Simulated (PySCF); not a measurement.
**C8H10: NMR shielding calculation**

System: C8H10, SMILES C#CC1CC2(CC2)C1.
Method: GIAO PBE0/pcSseg-1 NMR shielding, non-relativistic, gas phase (PySCF 2.14.0).

The geometry comes from this level: GFN2-xTB. Figures and captions count atoms from 1; the log counts them from 0 in places.

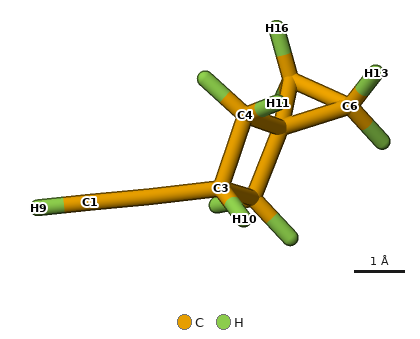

**Figure 1.** The structure as given in the input (stick view, seen at a tilt; atoms are numbered from 1 in the order of the input). Bond lengths as drawn: C–C 1.20 to 1.55 Å and C–H 1.05 to 1.09 Å.

The input:
```
{"job": {"kind": "nmr", "xc": "PBE0", "basis": "pcSseg-1"}, "charge": 0, "multiplicity": 1}
C      3.318495    -0.954193     0.721565
C      2.424792    -0.352215     0.199622
C      1.317194     0.346806    -0.401386
C      0.293872     0.945690     0.595291
C     -0.794442     0.121187    -0.071571
C     -2.164778     0.587683    -0.437604
C     -1.983332    -0.501450     0.582570
C      0.206421    -0.556601    -0.992178
H      4.112983    -1.472221     1.169380
H      1.692387     1.081498    -1.117183
H      0.168902     2.025829     0.529137
H      0.486788     0.671727     1.632200
H     -2.483665     1.560803    -0.093352
H     -2.556654     0.318092    -1.407642
H     -2.250461    -1.510449     0.305125
H     -2.178000    -0.267635     1.618772
H      0.026564    -0.421737    -2.058011
H      0.354174    -1.616495    -0.786390
```

The first line tells a small driver script what to run in PySCF; the rest is the geometry in Å.

Run on 1 CPU thread, shared host.

Command:
```bash
OMP_NUM_THREADS=1 python <driver script> task.json out
```

The program's output:
```
coarse grid: 14888 points
cycle   1  E = -310.2203048583  dE =  1.295e+00  |g| = 4.328e-01  |ddm| = 4.000e+00
cycle   2  E = -310.2270187027  dE = -6.714e-03  |g| = 4.165e-01  |ddm| = 9.743e-01
cycle   3  E = -310.2720969547  dE = -4.508e-02  |g| = 4.825e-02  |ddm| = 4.600e-01
cycle   4  E = -310.2724962977  dE = -3.993e-04  |g| = 2.538e-02  |ddm| = 7.318e-02
cycle   5  E = -310.2726372412  dE = -1.409e-04  |g| = 8.769e-03  |ddm| = 2.842e-02
cycle   6  E = -310.2726516666  dE = -1.443e-05  |g| = 3.864e-03  |ddm| = 8.506e-03
cycle   7  E = -310.2726553511  dE = -3.685e-06  |g| = 6.681e-04  |ddm| = 3.093e-03
final grid: 143384 points
cycle   8  E = -310.3234865616  dE = -4.931e-05  |g| = 7.655e-03  |ddm| = 5.436e-02
cycle   9  E = -310.3234823968  dE =  4.165e-06  |g| = 8.745e-03  |ddm| = 1.722e-02
cycle  10  E = -310.3235019555  dE = -1.956e-05  |g| = 1.195e-03  |ddm| = 9.285e-03
cycle  11  E = -310.3235022633  dE = -3.078e-07  |g| = 4.256e-04  |ddm| = 1.218e-03
cycle  12  E = -310.3235023016  dE = -3.825e-08  |g| = 1.722e-04  |ddm| = 4.104e-04
cycle  13  E = -310.3235023086  dE = -7.045e-09  |g| = 2.759e-05  |ddm| = 1.562e-04
cycle  14  E = -310.3235023088  dE = -1.662e-10  |g| = 8.337e-06  |ddm| = 3.021e-05
```

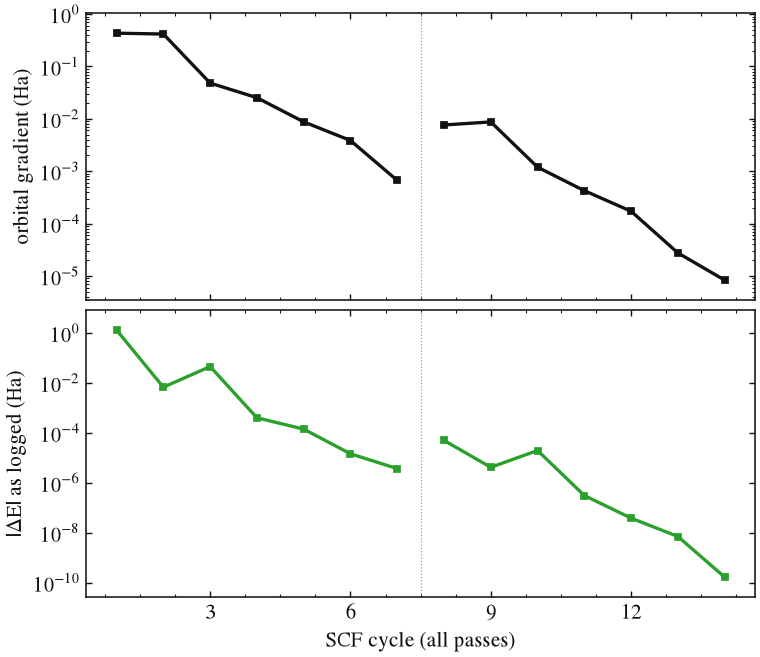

**Figure 2.** Convergence of the self-consistent field: orbital gradient and size of the energy change against the SCF cycle. The dotted line marks the change from a coarse to the final integration grid. The first 7 cycles use a coarse grid, the final grid takes over at cycle 8, and the field converges after 14 cycles in all.

```
converged SCF energy = -310.3235023088

GIAO shielding tensors (ppm)
atom      isotropic    diamagn.    paramagn.     s11        s22        s33       span
  0 C      110.511     257.778    -147.267     45.167     46.769    239.597    194.429
  1 C       92.735     257.788    -165.053    -12.044     -9.591    299.839    311.883
  2 C      168.549     251.360     -82.811    157.260    171.950    176.435     19.175
  3 C      147.413     246.050     -98.638    130.165    139.029    173.044     42.879
  4 C      171.909     250.010     -78.101    137.653    156.964    221.110     83.458
  5 C      169.512     252.823     -83.311    135.475    175.065    197.996     62.521
  6 C      170.495     250.393     -79.898    136.584    176.282    198.619     62.035
  7 C      147.447     246.041     -98.594    130.216    139.082    173.044     42.829
  8 H       29.994      34.157      -4.162     24.977     25.199     39.807     14.830
  9 H       28.661      28.436       0.225     23.236     28.709     34.037     10.801
 10 H       29.284      30.838      -1.554     25.468     27.942     34.444      8.976
 11 H       29.316      30.341      -1.025     25.845     28.267     33.835      7.990
 12 H       31.304      31.099       0.205     26.193     27.916     39.803     13.610
 13 H       31.300      31.097       0.203     26.193     27.911     39.797     13.604
 14 H       31.280      30.647       0.632     26.426     27.720     39.693     13.266
 15 H       31.282      30.650       0.632     26.427     27.723     39.696     13.269
 16 H       29.286      30.838      -1.552     25.468     27.943     34.446      8.978
 17 H       29.316      30.334      -1.018     25.843     28.267     33.839      7.996
```

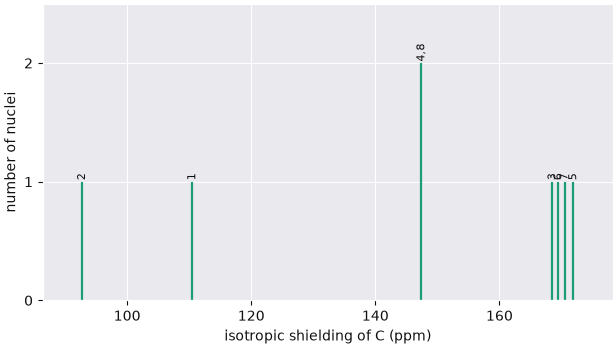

**Figure 3.** Isotropic shieldings of the carbon nuclei in this fixed geometry, labelled by atom number; shielding grows to the right, so chemical shift grows to the left. The least shielded is C2 (92.7 ppm), the most shielded C5 (171.9 ppm).

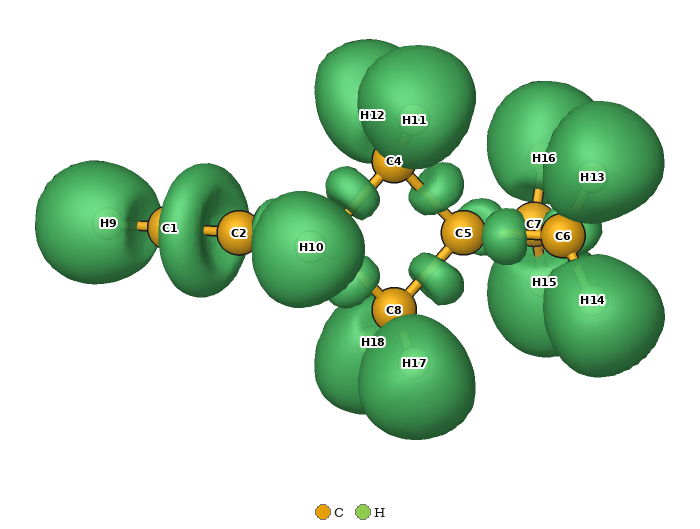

**Figure 4.** Isosurface of the electron localisation function at 0.8 (green), seen face on. Core shells and regions of very low density are left out. Profiles from the grid: C–C (1.20 Å): the ELF peaks at about 0.80 between the atoms; a multiple bond by its length, whose ELF region spreads away from the axis.

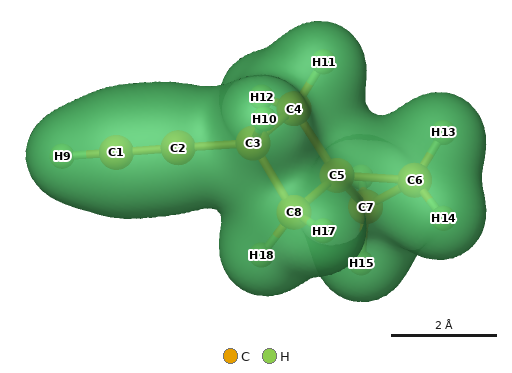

**Figure 5.** Isosurface of the electron density at 0.1 e/Å³ (green), seen at an oblique angle. At this value the surface is in one piece. On the grid the lowest density along these lines, outside the cores, is 2.7 e/Å³ (C–C, 1.20 Å) and 2 e/Å³ (C–H, 1.05 Å).

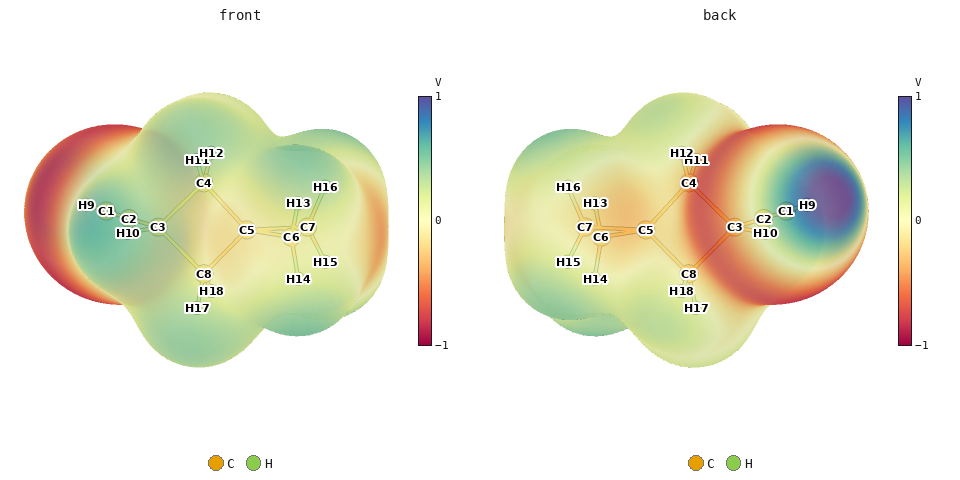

**Figure 6.** The molecular electrostatic potential painted on the density surface at 0.001 e/bohr³, seen at a tilt and from behind; the colour scale runs from red (negative) to blue (positive). A positive charge is drawn to the negative regions and a negative charge to the positive ones. Its dipole moment is 0.78 D.

Summary:

- outcome: converged
- total energy: −310.323502 hartree
- HOMO: −7.45 eV
- LUMO: 1.07 eV
- dipole moment: 0.78 D
- isotropic shielding, C: 92.7 to 171.9 ppm
- isotropic shielding, H: 28.7 to 31.3 ppm
- wall time: 31 s
- peak memory: 0.78 GiB

Hardware used: one thread of Arm Neoverse V2. The machine was shared with other jobs.
